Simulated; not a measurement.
# Ta2NF2 MXene monolayer in a perpendicular field

Aim: how the Ta2NF2 MXene monolayer screens a field along its normal, and what the field does to its bands. A positive field points along +c.

Calculated with an electronic-structure code; plane-wave DFT, PBE-D3(BJ), built-in PAW.

### 1. The structure

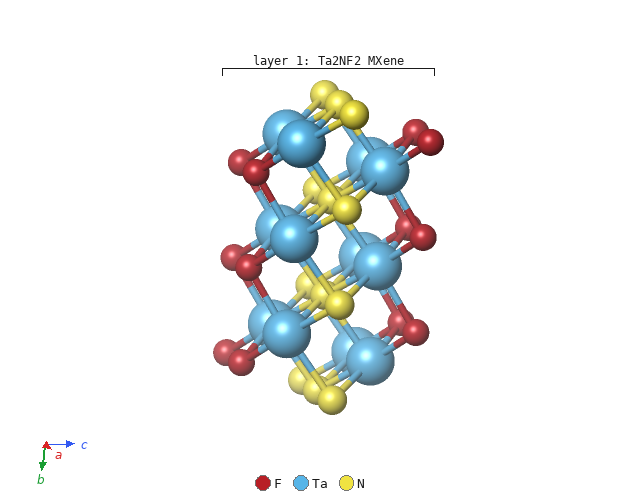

Start, viewed from the side, with the c axis across the page; fluorine red, tantalum blue, nitrogen yellow. 2×3×1 cells are drawn. Some periodic images of atoms are drawn too.

The cell holds 5 atoms: 2 F, 2 Ta and 1 N. Its edges and angles: a = 3.155 Å, b = 3.155 Å, c = 40.180 Å, α = 90.0°, β = 90.0°, γ = 120.0°. Vacuum lies along c.

### 2. Relaxation

The starting cell is a guess, so the in-plane lattice and the atoms are relaxed first, with the slab cut off from its images along the normal.

Input file input.yaml:

```yaml
crystal:
  lattice:
    - [3.15458, 0.0, 0.0]
    - [-1.57729, 2.7319464183, 0.0]
    - [0.0, 0.0, 40.1802396943]
  atoms:
    - { symbol: F, position: [0.3333333333, 0.6666666667, 0.4430038281] }
    - { symbol: Ta, position: [0.6666666667, 0.3333333333, 0.4690217571], spin: 1.0 }
    - { symbol: "N", position: [0.0, 0.0, 0.5] }
    - { symbol: Ta, position: [0.3333333333, 0.6666666667, 0.5309782429], spin: 1.0 }
    - { symbol: F, position: [0.6666666667, 0.3333333333, 0.5569961719] }
  periodic: [true, true, false]
magnetization:
  spin_polarized: true
kpoints:
  mp_grid: { grid: [12, 12, 1] }
hamiltonian:
  xc: pbe
  dispersion: d3bj
scf:
  occupations: { method: fermi_dirac, width: 0.05 }
  convergence: { dr2_threshold: 1.0e-09 }
relax:
  f_tol: 0.004
  max_steps: 90
  cell: {}
output:
  write_potential: true
  write_density: true
  volumetric_format: npy
```

Run with:

```bash
$ dft run input.yaml --threads 2 --pin off --max-ram 3072MiB --backend cpu --events-out ev --progress --plain --runs-dir out
```

Numbers of over 12 decimals in the logs are rounded to 6 here.

Output:

```text
Warning: relax.cell: scf.convergence.dr2_threshold = 1e-9 eV is looser than the 2.35201819331e-10 eV advised for a relaxation that steers and ends on the stress (1e-10 eV for each atom of the cell: 5, times the square of relax.cell.stress_2d_tol = 0.05 N/m over 14.6 Å (the atoms' height at the walk's start and 5 Å past either face), 3.429e-2 GPa, over a crystal's default 0.05). What an SCF threshold leaves in a stress goes as its square root, and in the free energy as the threshold itself, and one threshold admits the most on a small cell: [figures from the program's tests cut] Set scf.convergence.dr2_threshold to 2.35201819331e-10 eV or tighter. [rest of the remark cut]
Engine: dft, aarch64-unknown-linux-gnu
Pseudopotentials: kind: paw
Pseudopotential: F, paw, valence charge 7, recommended cutoff 420 eV (normal), F.paw
Pseudopotential: Ta, paw, valence charge 13, recommended cutoff 420 eV (normal), Ta.paw
Pseudopotential: N, paw, valence charge 5, recommended cutoff 420 eV (normal), N.paw
Functional definition: PBE
  parameter kappa = 0.804
  parameter beta = 0.066725
  exchange = pbe_x(kappa = kappa, mu = beta*pi^2/3)
  correlation = pbe_c(beta = beta)
Crystal: 5 atoms, lattice volume = 346.279 Å³
Basis set: ecut = 420 eV, 6687 PW (Γ), exchange–correlation on 48×48×540 points (8 copies of the dense FFT grid, shifted against one another)
Bands: 29, of which v1, the nominal top of the filled ones, is band 23 counted from 1 (22 counted from 0)
Symmetry: 12 space group operations
Space group: P-3m1 (ITA 164), of the structure as read, at distance tolerance 7.0e-5 Å
Magnetic group: BNS 164.85 (UNI 1315), of the structure as read, at distance tolerance 7.0e-5 Å
k-points: 19 of 144
Non-local potential: F, projectors of the file, l = 0: 2, l = 1: 2, l = 2: 1
Non-local potential: Ta, projectors of the file, l = 0: 3, l = 1: 2, l = 2: 2, l = 3: 1
Non-local potential: N, projectors of the file, l = 0: 2, l = 1: 2, l = 2: 1
PAW form: soft (Blöchl's): semilocal exchange-correlation on the pseudo side does not see the compensation charge
PAW one-centre angular grid: F, 110 points (default); XC on 64 Gauss nodes
PAW one-centre angular grid: Ta, 590 points (default); XC on 64 Gauss nodes
PAW one-centre angular grid: N, 110 points (default); XC on 64 Gauss nodes
Initial density: superposition of atomic densities (neutral atoms: chi_scale 0, normalization atom)
Starting moments: Σ|m| = 2 μB on 2 of 5 sites
Initial wavefunctions: pseudopotential atomic-orbital guess
Functional: x = pbe(κ = 0.804, μ = 0.219515), c = pbe(β = 0.066725)
SCF iter   1: F=—  HF=-21869.490739 eV  |F-HF|=—  |Δ(HF+E_count)|=         —  Δρ=2.82e-2 (↑2.82e-2 ↓2.54e-2)  dr2=1.56e1  dr2_m=9.57e-2  M=0.989 μB ∫|m|=0.998 μB  β_m=0.30  ethr=3.10e-3  ⟨swp⟩=15.1  Hψ=8506  notcnv=0
Mixer restart at iter 1: flushing history
preconditioner: auto → LDOS  [metal: Δε(μ)=0.006 eV  Ē_g=11.238 eV  σ=0.050 eV  W_gap=0.03  n_scr=24 (ndim 8)  ℏωp=10.0 eV  f_vac=0.805  D(μ)=2.86/eV (n_scr^D=14)]
spin=Collinear: LDOS preconditioning applied to the charge; magnetization (m = ρ↑ − ρ↓) channel mixes plain (no charge-response kernel on spin).
SCF iter   2: F=—  HF=-21867.769780 eV  |F-HF|=—  |Δ(HF+E_count)|=    1.72e0  Δρ=2.01e-2 (↑2.01e-2 ↓1.81e-2)  dr2=8.25e0  dr2_m=5.04e-2  M=0.965 μB ∫|m|=0.971 μB  β_m=0.59  ethr=3.10e-3  ⟨swp⟩=3.3  Hψ=2350  notcnv=0  defer=15
SCF iter   3: F=—  HF=-21866.045562 eV  |F-HF|=—  |Δ(HF+E_count)|=    1.72e0  Δρ=4.38e-3 (↑4.38e-3 ↓4.13e-3)  dr2=2.01e-1  dr2_m=5.58e-3  M=0.825 μB ∫|m|=0.828 μB  β_m=0.64  ethr=3.10e-3  ⟨swp⟩=5.9  Hψ=3329  notcnv=0  defer=16
SCF iter   4: F=—  HF=-21866.086399 eV  |F-HF|=—  |Δ(HF+E_count)|=         —  Δρ=1.81e-3 (↑1.81e-3 ↓1.74e-3)  dr2=1.17e-2  dr2_m=4.39e-3  M=0.633 μB ∫|m|=0.638 μB  β_m=0.64  ethr=4.47e-4  ⟨swp⟩=4.0  Hψ=2681  notcnv=0  defer=13
SCF iter   5: F=—  HF=-21866.093716 eV  |F-HF|=—  |Δ(HF+E_count)|=   7.32e-3  Δρ=8.22e-4 (↑8.22e-4 ↓8.11e-4)  dr2=1.58e-3  dr2_m=1.63e-3  M=0.574 μB ∫|m|=0.580 μB  β_m=0.82  ethr=2.59e-5  ⟨swp⟩=3.7  Hψ=2745  notcnv=0  defer=13
SCF iter   6: F=—  HF=-21866.096265 eV  |F-HF|=—  |Δ(HF+E_count)|=   2.55e-3  Δρ=2.68e-4 (↑2.68e-4 ↓2.64e-4)  dr2=2.63e-4  dr2_m=1.95e-4  M=0.489 μB ∫|m|=0.496 μB  β_m=0.91  ethr=3.52e-6  ⟨swp⟩=3.5  Hψ=2670  notcnv=0  defer=13
SCF iter   7: F=—  HF=-21866.096707 eV  |F-HF|=—  |Δ(HF+E_count)|=   4.43e-4  Δρ=1.70e-4 (↑1.70e-4 ↓1.39e-4)  dr2=2.73e-5  dr2_m=7.12e-5  M=0.446 μB ∫|m|=0.452 μB  β_m=0.96  ethr=5.85e-7  ⟨swp⟩=3.6  Hψ=2524  notcnv=0  defer=13
SCF iter   8: F=—  HF=-21866.096987 eV  |F-HF|=—  |Δ(HF+E_count)|=   2.79e-4  Δρ=1.00e-4 (↑1.00e-4 ↓8.96e-5)  dr2=1.65e-5  dr2_m=2.57e-5  M=0.403 μB ∫|m|=0.408 μB  β_m=0.98  ethr=6.06e-8  ⟨swp⟩=5.2  Hψ=3209  notcnv=0  defer=13
SCF iter   9: F=—  HF=-21866.097130 eV  |F-HF|=—  |Δ(HF+E_count)|=   1.43e-4  Δρ=5.07e-5 (↑4.94e-5 ↓5.07e-5)  dr2=7.82e-6  dr2_m=6.14e-6  M=0.359 μB ∫|m|=0.363 μB  β_m=0.99  ethr=3.68e-8  ⟨swp⟩=5.2  Hψ=3168  notcnv=0  defer=13
SCF iter  10: F=—  HF=-21866.097165 eV  |F-HF|=—  |Δ(HF+E_count)|=   3.49e-5  Δρ=2.10e-5 (↑1.66e-5 ↓2.10e-5)  dr2=2.67e-6  dr2_m=7.19e-7  M=0.328 μB ∫|m|=0.332 μB  β_m=0.99  ethr=1.74e-8  ⟨swp⟩=4.9  Hψ=3156  notcnv=0  defer=13
SCF iter  11: F=—  HF=-21866.097168 eV  |F-HF|=—  |Δ(HF+E_count)|=   2.69e-6  Δρ=7.13e-6 (↑7.13e-6 ↓5.51e-6)  dr2=7.58e-7  dr2_m=2.50e-8  M=0.317 μB ∫|m|=0.321 μB  β_m=0.96  ethr=5.94e-9  ⟨swp⟩=4.4  Hψ=2695  notcnv=0  defer=13
SCF iter  12: F=—  HF=-21866.097168 eV  |F-HF|=—  |Δ(HF+E_count)|=   2.25e-7  Δρ=1.40e-6 (↑1.33e-6 ↓1.40e-6)  dr2=1.74e-8  dr2_m=3.33e-9  M=0.317 μB ∫|m|=0.320 μB  β_m=0.98  ethr=1.68e-9  ⟨swp⟩=3.6  Hψ=2383  notcnv=0  defer=13
SCF iter  13: F=—  HF=-21866.097168 eV  |F-HF|=—  |Δ(HF+E_count)|=   4.83e-7  Δρ=5.83e-7 (↑5.83e-7 ↓5.58e-7)  dr2=2.93e-9  dr2_m=5.61e-11  M=0.318 μB ∫|m|=0.321 μB  β_m=0.86  ethr=3.87e-11  ⟨swp⟩=5.2  Hψ=3292  notcnv=0  defer=13
SCF iter  14: F=-21866.097168 eV  HF=-21866.097168 eV  |F-HF|=2.15e-9  |Δ(HF+E_count)|=  9.17e-10  Δρ=1.44e-7 (↑1.43e-7 ↓1.44e-7)  dr2=1.02e-10  dr2_m=2.20e-11  M=0.318 μB ∫|m|=0.321 μB  ethr=2.22e-12  ⟨swp⟩=10.0  Hψ=9798  notcnv=0
SCF 1 converged in 14 iterations: F = -21866.097168 eV  dr2 = 1.02e-10
  greatest PAW one-centre occupation: 0.999 electrons in one spin orbital (limit 2), on the Ta atom at site 3 (counted from 0), in its partial waves of l = 0
[...]
relax step   8: F+E_penalty+E_count = -21868.25996139 eV  Δ(F+E_penalty+E_count) = -2.796e-2 eV  max|allowed force component| = 6.071e-4 eV/Å  Δτ_max = 0.0000 Å  P = +0.640 N/m  Ω = 372.444 Å³  fix = [c, alpha, beta]  reactions: c +0.000 N/m  stress off target by 6.40e-1 N/m on what of the cell is left free  SCF on the basis re-selected at this cell (its energy is not comparable with the rows above)  (7 SCF iters)
relax step   9: F+E_penalty+E_count = -21868.25985790 eV  Δ(F+E_penalty+E_count) = +1.035e-4 eV  max|allowed force component| = 3.263e-3 eV/Å  Δτ_max = 0.0060 Å  P = +0.079 N/m  Ω = 374.306 Å³  energy of the carried Pulay correction = -1.143e-3 eV  fix = [c, alpha, beta]  reactions: c +0.000 N/m  (8 SCF iters, accepted)
relax step  10: F+E_penalty+E_count = -21868.25969414 eV  Δ(F+E_penalty+E_count) = +1.638e-4 eV  max|allowed force component| = 9.051e-3 eV/Å  Δτ_max = 0.0010 Å  P = +0.009 N/m  Ω = 374.591 Å³  energy of the carried Pulay correction = -1.322e-3 eV  fix = [c, alpha, beta]  reactions: c +0.000 N/m  (7 SCF iters, accepted)
relax step  11: F+E_penalty+E_count = -21868.25970468 eV  Δ(F+E_penalty+E_count) = -1.054e-5 eV  max|allowed force component| = 1.030e-4 eV/Å  Δτ_max = 0.0002 Å  P = -0.000 N/m  Ω = 374.577 Å³  energy of the carried Pulay correction = -1.313e-3 eV  fix = [c, alpha, beta]  reactions: c -0.000 N/m  (6 SCF iters, accepted)
iter 1 solved again at ethr=7.28e-8 eV; its pass at ethr=3.10e-3 eV (dr2=3.28e-5 eV) is discarded
SCF iter   1: F=—  HF=-21868.260119 eV  |F-HF|=—  |Δ(HF+E_count)|=         —  Δρ=2.33e-5 (↑2.33e-5 ↓2.33e-5)  dr2=4.42e-7  dr2_m=2.97e-12  M=-0.000 μB ∫|m|=0.000 μB  β_m=0.65  ethr=7.28e-8  ⟨swp⟩=8.1  Hψ=14526  notcnv=0
preconditioner: auto → Resta (q_TF=auto, 1.916 Å⁻¹)  ε∞=2.0  [insulator: Δε(μ)=0.155 eV  Ē_g=9.508 eV  σ=0.050 eV  W_gap=0.53  n_scr=24 (ndim 8)  ℏωp=9.6 eV  f_vac=0.819  D(μ)=1.73/eV (n_scr^D=10)  ε∞_Penn≈2.0  vacuum switching on, ρ_ref=6.6e-3 e/Å³]
spin=Collinear: Resta preconditioning applied to the charge; magnetization (m = ρ↑ − ρ↓) channel mixes plain (no charge-response kernel on spin).
SCF iter   2: F=—  HF=-21868.260832 eV  |F-HF|=—  |Δ(HF+E_count)|=   7.13e-4  Δρ=8.42e-6 (↑8.41e-6 ↓8.42e-6)  dr2=1.74e-7  dr2_m=6.26e-13  M=-0.000 μB ∫|m|=0.000 μB  β_m=0.49  ethr=9.83e-10  ⟨swp⟩=4.4  Hψ=3028  notcnv=0
SCF iter   3: F=—  HF=-21868.260971 eV  |F-HF|=—  |Δ(HF+E_count)|=   1.39e-4  Δρ=4.75e-6 (↑4.75e-6 ↓4.74e-6)  dr2=2.31e-8  dr2_m=2.66e-13  M=-0.000 μB ∫|m|=0.000 μB  β_m=0.51  ethr=3.87e-10  ⟨swp⟩=3.4  Hψ=2050  notcnv=0
SCF iter   4: F=—  HF=-21868.261087 eV  |F-HF|=—  |Δ(HF+E_count)|=   1.17e-4  Δρ=5.79e-7 (↑5.79e-7 ↓5.79e-7)  dr2=2.59e-9  dr2_m=2.96e-14  M=-0.000 μB ∫|m|=0.000 μB  β_m=0.48  ethr=5.14e-11  ⟨swp⟩=4.4  Hψ=2601  notcnv=0
SCF iter   5: F=-21868.261092 eV  HF=-21868.261091 eV  |F-HF|=8.49e-7  |Δ(HF+E_count)|=   3.85e-6  Δρ=1.76e-7 (↑1.76e-7 ↓1.76e-7)  dr2=7.13e-10  dr2_m=1.57e-14  M=-0.000 μB ∫|m|=0.000 μB  ethr=2.22e-12  ⟨swp⟩=15.6  Hψ=10511  notcnv=0
the starting moments were not kept: the SCF closed with an absolute magnetisation of 1.3e-7 μB, where they sum to 2 μB in size (2 sites). That is at most 0.1 of that sum. Measured as dr2_m measures the in/out step, that magnetisation stands 2.2e-15 eV from none, at or under the dr2_threshold of 1.0e-9 eV: it is no larger than a step whose dr2_m would equal this threshold.
SCF 12 converged in 5 iterations: F = -21868.261092 eV  dr2 = 7.13e-10
relax step  12: F+E_penalty+E_count = -21868.26109185 eV  Δ(F+E_penalty+E_count) = -1.387e-3 eV  max|allowed force component| = 6.170e-5 eV/Å  Δτ_max = 0.0000 Å  P = +0.011 N/m  Ω = 374.577 Å³  fix = [c, alpha, beta]  reactions: c +0.000 N/m  stress off target by 1.12e-2 N/m on what of the cell is left free  SCF on the basis re-selected at this cell (its energy is not comparable with the rows above)  (5 SCF iters)
basis re-selected at this cell: Δ(F+E_penalty+E_count) = -1.387e-3 eV, ΔP = +0.011 N/m vs the last step (what re-selecting the basis moved, of the pressure what is left beyond the Pulay correction that the steps carried, after the strain that the cell walked since its last selection, with what the two solves' SCF thresholds leave and, on support functions, any second-order correction that the steps lacked; it is no m [...]
WARN: The output density's exchange-correlation potential varies sharply where the density is thin. Do not read a vacuum level from v_tot or v_xc, or from such a field of the output density. On a cell that repeats whose density bears no net charge and no dipole along the vacuum's axis use v_es (v_loc + v_h of the components); under efield.dipole_correction with no amplitude use v_es + v_field, which holds any externa [...]
SCF converged after 5 iterations
Magnetization: -0.0000 μB (22.5000 up, 22.5000 down)
Absolute magnetization: 0.0000 μB (∫|ρ↑−ρ↓|, with the PAW one-centre terms)
Spin contamination: 0.0000 ħ² per cell (⟨S²⟩ above its minimum at these occupations)
Per-site moments (μB) at R_I (Å): [(-1.0029130758157165e-8, 0.956369), (-4.734163447336594e-9, 0.882504), (-2.1416380454013058e-9, 0.882504), (-4.734163379395721e-9, 0.882504), (-1.0029130760027462e-8, 0.956369)]
Free energy (F): -21868.261092 eV
Harris-Foulkes:  -21868.261091 eV  (|F-HF|=8.49e-7)
Internal energy: -21868.246982 eV  (E = F + TS)
E sigma→0 (E₀):  -21868.254037 eV
Entropy (-TS):   -0.014110 eV (-2.822 meV/atom)
Fermi energy:    -3.586191 eV
--- Per-component energies (eV) ---
  E_band       = -1159.570074
  E_kinetic    = 1283.308356
  E_local      = -164375.562074  (includes V_loc(G=0)·N_el)
  E_nonlocal   = 222.986679
  E_hartree    = 81389.322629
  E_xc         = -657.746401
  E_vxc        = -690.619808  (∫ρ·V_xc dr)
  E_paw        = -17322.463925  (= ΣΔE_a)
  E_vpaw       = -378.341233  (= ΣTr[D̂ρ^β])
  E_aug_tail   = 0.004561  (compensation charges beyond the density's cutoff)
  E_ewald      = 77592.920628
  E_disp       = -1.017436  (pairwise vdW)
  E_smearing   = -0.014110  (= −TS)
  E_closure    = 0.000000  (closes the sum)
  Σ components = -21868.261092   (vs F -21868.261092, Δ=0.00e0)
--- Forces (eV/Å), atoms counted from 1 ---
  atom   1  F      0.00000000    -0.00000000     0.00006170
  atom   2  Ta    -0.00000000     0.00000000    -0.00003185
  atom   3  N      0.00000000     0.00000000     0.00000000
  atom   4  Ta     0.00000000    -0.00000000     0.00003185
  atom   5  F     -0.00000000     0.00000000    -0.00006170
  max |Σ_I F_I| component: 9.25e-18 eV/Å
--- 2D stress c σ (N/m, compression-positive) ---
        0.011232       0.000000      -0.000000
        0.000000       0.011232       0.000000
       -0.000000       0.000000       0.000000
  P = ½ c Tr σ = 0.0112 N/m
--- Band table (eV; the first three rows and the last of 38) ---
  k-point 0 ↑: bands = [... 19 lower, -10.0475, -6.0202, -6.0202, -4.2674, -3.6997, -2.5069, -1.9905, -1.9905, ... 2 higher]
  k-point 1 ↑: bands = [... 19 lower, -10.0178, -6.1938, -5.8812, -4.0904, -3.3680, -2.6896, -2.4405, -2.0069, ... 2 higher]
  k-point 2 ↑: bands = [... 19 lower, -10.0004, -6.5396, -5.4904, -3.9601, -2.9287, -2.7282, -2.4423, -1.9628, ... 2 higher]
  k-point 18 ↓: bands = [... 19 lower, -10.1781, -5.2417, -5.2417, -5.1528, -1.5400, -1.5400, -1.2756, -0.3472, ... 2 higher]
  the weakly bound empty levels are not read free of the cell's end (no_gap_told)
--- Relaxed structure (10 steps of the walk, 9 accepted, 2 SCFs on fresh bases) ---
  F+E_penalty+E_count = -21868.26109185 eV   max|allowed force component| = 6.170e-5 eV/Å   (the final SCF, on the basis selected at the relaxed cell)
  cell:  # Å, volume = 374.5773 Å³
    - [3.280947, 0.0, 0]
    - [-1.640473, 2.841383, 0]
    - [0, 0, 40.1802396943]
  atoms:
    - { symbol: F, position: [0.333333, 0.666667, 0.441981] }
    - { symbol: Ta, position: [0.666667, 0.333333, 0.475251] }
    - { symbol: N, position: [0, 0, 0.5] }
    - { symbol: Ta, position: [0.333333, 0.666667, 0.524749] }
    - { symbol: F, position: [0.666667, 0.333333, 0.558019] }
```

Wall time 3.3 min (2 threads of Arm Neoverse V1, shared host); peak memory 0.8 GiB.

Step by step:

| step | energy less that of the first step (eV) | largest force component (eV/Å) | volume (Å³) |
| --- | --- | --- | --- |
| 1 | 0.0000 | 5.7352 | 346.28 |
| 2 | -1.9350 | 1.3943 | 349.58 |
| 3 | -1.4928 | 5.0284 | 384.08 |
| 4 | -2.1245 | 0.4262 | 366.23 |
| 5 | -2.1351 | 0.0407 | 371.58 |
| 6 | -2.1348 | 0.0102 | 372.52 |
| 7 | -2.1348 | 0.0002 | 372.44 |
| 8* | -2.1628 | 0.0006 | 372.44 |
| 9 | -2.1627 | 0.0033 | 374.31 |
| 10 | -2.1625 | 0.0091 | 374.59 |
| 11 | -2.1625 | 0.0001 | 374.58 |
| 12* | -2.1639 | 0.0001 | 374.58 |

Relaxation steps marked * repeat the geometry before them on a plane-wave basis chosen anew for their cell, so energy and pressure can jump there. Relaxation step 3 was tried and not accepted.

The run keeps the 12 symmetry operations that it works with, so distortions that break them were not tested.

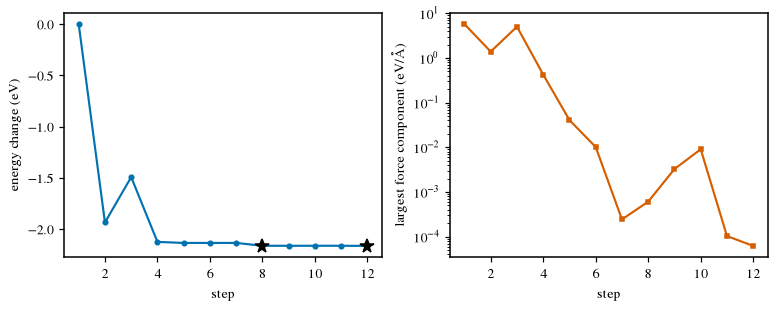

Energy and largest force along the relaxation. Stars mark steps on a basis chosen anew.

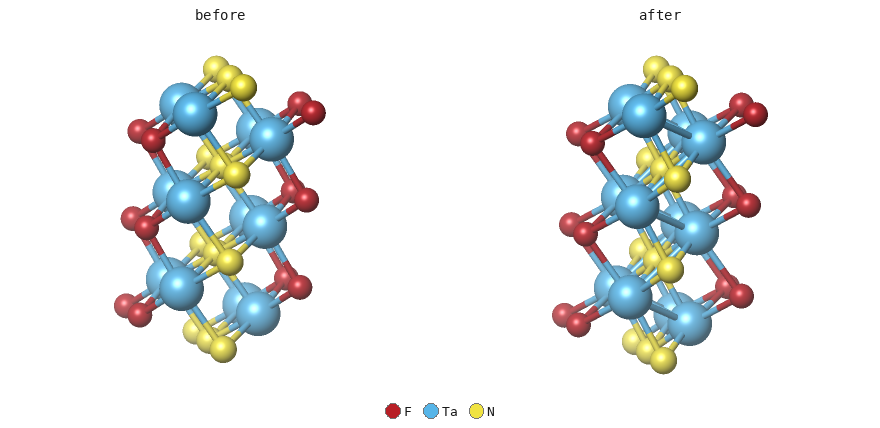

Before and after, at one scale.

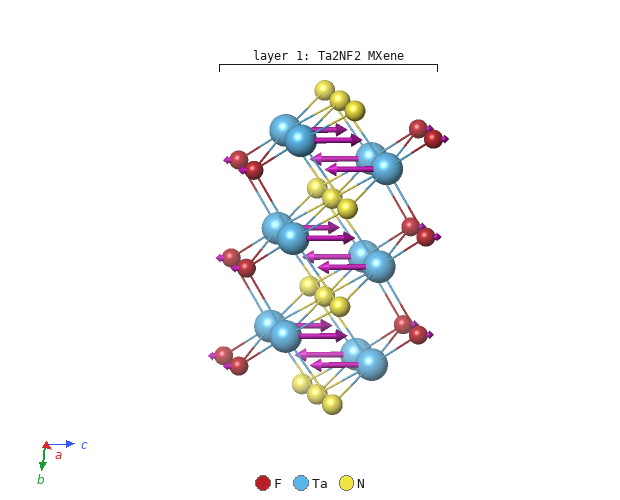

Displacements in the relaxation, exaggerated, measured against the changing cell; the longest in the cell stands for 0.25 Å. 2×3×1 cells are drawn. Some periodic images of atoms are drawn too.

| cell as run | before | after | change |
| --- | --- | --- | --- |
| a (Å) | 3.155 | 3.281 | +4.0 % |
| b (Å) | 3.155 | 3.281 | +4.0 % |

The atoms that moved most (Å, along periodic axes as changes of fractional coordinates times the final cell, across vacuum about the mean position):

| atom | dx | dy | dz | length |
| --- | --- | --- | --- | --- |
| Ta2 | 0.000 | 0.000 | 0.250 | 0.250 |
| Ta4 | 0.000 | 0.000 | -0.250 | 0.250 |
| F5 | 0.000 | 0.000 | 0.041 | 0.041 |
| F1 | 0.000 | 0.000 | -0.041 | 0.041 |

Final coordinates:

```xyz
5
Lattice="3.2809 0.0000 0.0000 -1.6405 2.8414 0.0000 0.0000 0.0000 40.1802" Properties=species:S:1:pos:R:3
F     0.0000    1.8943   17.7589
Ta    1.6405    0.9471   19.0957
N     0.0000    0.0000   20.0901
Ta    0.0000    1.8943   21.0845
F     1.6405    0.9471   22.4214
```

Numbers from this step:

```yaml
energy_at_zero_smearing: -21868.2540 eV
```

The lattice constant a goes from 3.155 to 3.281 Å.

(Part 1 of 2 ends here.)

[Logs are printed without paths, hosts, clocks, repeated set-up lines and the standing remarks that a program may print on its own settings, such as how far it seeks lower states.]

[Hosts, paths, dates, database ids (printed as entryN), source tags and the programs' standing remarks are cut or masked in the printed files.]

[Maps of the electrostatic potential energy from the program leave out the sawtooth potential of an applied field or a dipole correction, so their vacuum need not be flat; planar profiles and work functions include it.]
